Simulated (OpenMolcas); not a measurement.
**Single-point calculation, with input and output: SO$_{2}$F$_{2}$ (part 1 of 2)**

System: SO$_{2}$F$_{2}$, SMILES O=S(=O)(F)F.
Method: NEVPT2/ANO-R1, sfX2C (OpenMolcas 26.06).

The geometry comes from this level: PBE0-D4/def2-TZVP.

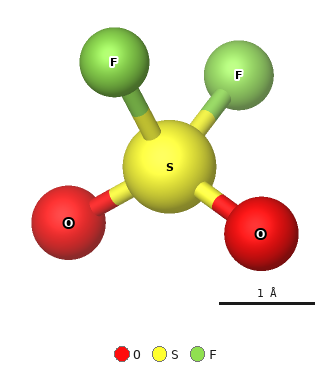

**Figure 1.** The input geometry (ball-and-stick view, seen at a tilt).

## Input file
```
>>> EXPORT MOLCAS_PRINT=2
&GATEWAY
Coord=struct.xyz
Basis=ANO-R1
Group=NoSym
RICD
&SEWARD
&RASSCF
FileOrb=$CurrDir/step2.RasOrb
Spin=1
Nactel=2 0 0
Inactive=24
Ras2=2
OrbListing=Nothing
&CASPT2
SC-NEVPT2
```

## File struct.xyz
```
5

O     -0.388200    -0.151100     1.421700
S      0.070900    -0.096900     0.095900
O      1.129600    -0.862200    -0.418700
F     -1.140900    -0.267600    -0.837400
F      0.328600     1.377800    -0.261400
```

Hardware: 1 thread of Intel Xeon @ 2.50GHz (Skylake/Cascade Lake), 176 GiB of memory available, shared host.

Launch command:
```bash
export MOLCAS_MEM=1860
pymolcas step10.inp > step10.log
```

## Log
```
--- Start Module: gateway ---

                                              &GATEWAY

                       available to each process: 1.9 GB of memory, 1 thread

++    Symmetry information:
      ---------------------

                    Character Table for C1

                             E
                    a        1  x, y, xy, Rz, z, xz, Ry, yz, Rx, I
--

++    Basis set information:
      ----------------------

      Basis set label: O.ANO-R...3S2P1D.

      Electronic valence basis set:
      ------------------
      Associated Effective Charge   8.000000 au
      Associated Actual Charge      8.000000 au
      Nuclear Model: Finite nucleus - Gaussian distribution
        Gaussian exponent, Xi/bohr**(-2):  5.86314E+08

      Shell  nPrim  nBasis  Cartesian Spherical Contaminant
         s      13       3        X
         p       8       2        X
         d       4       1                 X

      Basis set label: S.ANO-R...4S3P1D.

      Electronic valence basis set:
      ------------------
      Associated Effective Charge  16.000000 au
      Associated Actual Charge     16.000000 au
      Nuclear Model: Finite nucleus - Gaussian distribution
        Gaussian exponent, Xi/bohr**(-2):  4.04080E+08

      Shell  nPrim  nBasis  Cartesian Spherical Contaminant
         s      17       4        X
         p      11       3        X
         d       7       1                 X

      Basis set label: O.ANO-R...3S2P1D.

      Electronic valence basis set:
      ------------------
      Associated Effective Charge   8.000000 au
      Associated Actual Charge      8.000000 au
      Nuclear Model: Finite nucleus - Gaussian distribution
        Gaussian exponent, Xi/bohr**(-2):  5.86314E+08

      Shell  nPrim  nBasis  Cartesian Spherical Contaminant
         s      13       3        X
         p       8       2        X
         d       4       1                 X

      Basis set label: F.ANO-R...3S2P1D.

      Electronic valence basis set:
      ------------------
      Associated Effective Charge   9.000000 au
      Associated Actual Charge      9.000000 au
      Nuclear Model: Finite nucleus - Gaussian distribution
        Gaussian exponent, Xi/bohr**(-2):  5.35469E+08

      Shell  nPrim  nBasis  Cartesian Spherical Contaminant
         s      13       3        X
         p       8       2        X
         d       4       1                 X
--

++    Molecular structure info:
      -------------------------

                    ************************************************
                    **** Cartesian Coordinates / bohr, angstrom ****
                    ************************************************

     Center  Label                x              y              z                     x              y              z
        1      O1              -0.733592      -0.285538       2.686624             -0.388200      -0.151100       1.421700
        2      S2               0.133982      -0.183114       0.181225              0.070900      -0.096900       0.095900
        3      O3               2.134635      -1.629322      -0.791228              1.129600      -0.862200      -0.418700
        4      F4              -2.155989      -0.505691      -1.582457             -1.140900      -0.267600      -0.837400
        5      F5               0.620964       2.603665      -0.493974              0.328600       1.377800      -0.261400

                    ***************************************
                    *    InterNuclear Distances / bohr    *
                    ***************************************

               1 O1            2 S2            3 O3            4 F4            5 F5
    1 O1       0.000000
    2 S2       2.653337        0.000000
    3 O3       4.704034        2.653261        0.000000
    4 F4       4.505189        2.908366        4.505334        0.000000
    5 F5       4.505387        2.908468        4.505301        4.308637        0.000000

                    *******************************************
                    *    InterNuclear Distances / angstrom    *
                    *******************************************

               1 O1            2 S2            3 O3            4 F4            5 F5
    1 O1       0.000000
    2 S2       1.404085        0.000000
    3 O3       2.489267        1.404045        0.000000
    4 F4       2.384043        1.539041        2.384120        0.000000
    5 F5       2.384148        1.539095        2.384102        2.280032        0.000000

                    **************************************
                    *    Valence Bond Angles / degree    *
                    **************************************
                          Atom centers                 Phi
                      1 O1       2 S2       3 O3       124.86
                      1 O1       2 S2       4 F4       108.11
                      1 O1       2 S2       5 F5       108.12
                      3 O3       2 S2       4 F4       108.12
                      3 O3       2 S2       5 F5       108.11
                      4 F4       2 S2       5 F5        95.59
--

            Nuclear Potential Energy            291.83608108 au

--- Stop Module: gateway /rc=_RC_ALL_IS_WELL_ ---
--- Module gateway spent 1 second ---

--- Start Module: seward ---

                                              &SEWARD

                       available to each process: 1.9 GB of memory, 1 thread

               SEWARD will generate:
                  Multipole Moment integrals up to order  2
                  Kinetic Energy integrals
                  Nuclear Attraction integrals (finite nuclei - Gaussian type)
                  One-Electron Hamiltonian integrals
                  Velocity integrals
                  Relativistic X2C integrals
                  Orbital angular momentum around ( -0.0242   0.0331  -0.0327 )
                  Velocity quadrupole around ( -0.0242   0.0331  -0.0327 )
                  Atomic mean-field integrals
                  RI decomposed two-electron repulsion integrals stored Cholesky style
                   - acCD auxiliary basis
                   - CD Threshold:   1.00E-04

                   Integrals are discarded if absolute value <: 1.00E-14
                   Integral cutoff threshold is set to       <: 1.00E-16

            Nuclear Potential Energy            291.83608108 au

      Basis set specifications :
      Symmetry species         a
      Basis functions           74

--- Stop Module: seward /rc=_RC_ALL_IS_WELL_ ---
--- Module seward spent 3 seconds ---

--- Start Module: rasscf ---

                                              &RASSCF

                       available to each process: 1.9 GB of memory, 1 thread

      Header of the ONEINT file:
      --------------------------

      OrdInt status: non-squared

      Cartesian coordinates in angstrom:
      -----------------------------------------------------
      No.  Label        X            Y            Z
      -----------------------------------------------------
       1   O1        -0.38820000  -0.15110000   1.42170000
       2   S2         0.07090000  -0.09690000   0.09590000
       3   O3         1.12960000  -0.86220000  -0.41870000
       4   F4        -1.14090000  -0.26760000  -0.83740000
       5   F5         0.32860000   1.37780000  -0.26140000
      -----------------------------------------------------
      Nuclear repulsion energy =  291.83608108

++    Wave function specifications:
      -----------------------------

      Number of closed shell electrons          48
      Number of electrons in active shells       2
      Max number of holes in RAS1 space          0
      Max nr of electrons in RAS3 space          0
      Number of inactive orbitals               24
      Number of active orbitals                  2
      Number of secondary orbitals              48
      Spin quantum number                      0.0
      State symmetry                             1
--

++    Orbital specifications:
      -----------------------

      Symmetry species                           1
                                                 a
      Frozen orbitals                            0
      Inactive orbitals                         24
      Active orbitals                            2
      RAS1 orbitals                              0
      RAS2 orbitals                              2
      RAS3 orbitals                              0
      Secondary orbitals                        48
      Deleted orbitals                           0
      Number of basis functions                 74
--

++    CI expansion specifications:
      ----------------------------

      Number of CSFs                             3
      Number of spin combinations                3
      Number of determinants                     4
      Number of root(s) required                 1
      Root chosen for geometry opt.              1
      CI root used                               1

      highest root included in the CI            1
      max. size of the explicit Hamiltonian      3
--

++    Optimization specifications:
      ----------------------------

      RASSCF algorithm: LK RI/DF
      Maximum number of macro iterations       200
      Maximum number of SX iterations          100
      Threshold for RASSCF energy            1.000E-08
      Threshold for max MO rotation          1.000E-01
      Threshold for max BLB element          1.000E-04
      Level shift parameter                  5.000E-01
      Make Quasi-Newton update
--

      The MO-coefficients are taken from the file:
      step2.RasOrb
      Title: RASSCF average (pseudo-natural) orbitals

      Total molecular charge    0.00

      ************************************************************************************************************************
      *                                            Wave function control section                                             *
      ************************************************************************************************************************

                                         RASSCF iterations: Energy and convergence statistics
                                         ----------------------------------------------------
```

Time and hardware: the OpenMolcas run behind this (5 atoms in its input) took 7.5 s (wall time) on one thread of Intel Xeon Platinum 8259CL (Skylake/Cascade Lake). The machine was shared with other jobs.
